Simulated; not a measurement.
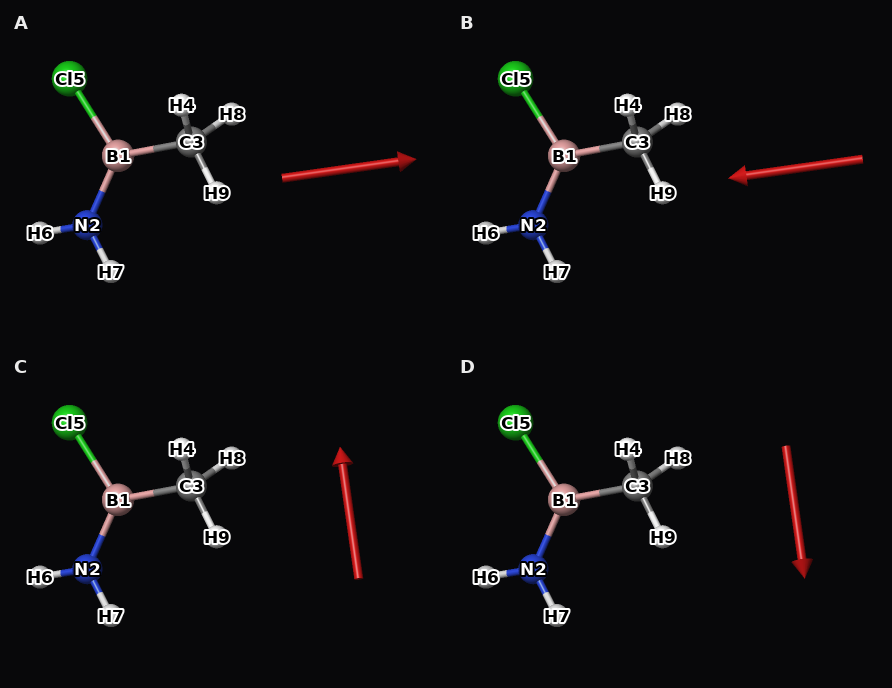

The same molecule four times, each with an arrow. Computed geometry: PBE0-D4/def2-TZVP optimisation. Method: RKS PBE0-D4/def2-TZVP.

Which arrow points along the dipole moment, from the negative to the positive end?

Answer. D. The dipole moment is 2.59 D; it points from the side of Cl5 to the side of H7 (the outermost atoms at the two ends).

Cost: the PBE0-D4/def2-TZVP run behind this (9 atoms in its input) needed 37 s of wall time on 4 threads of Arm Neoverse V1. The host was shared with other jobs. The program was a development build.
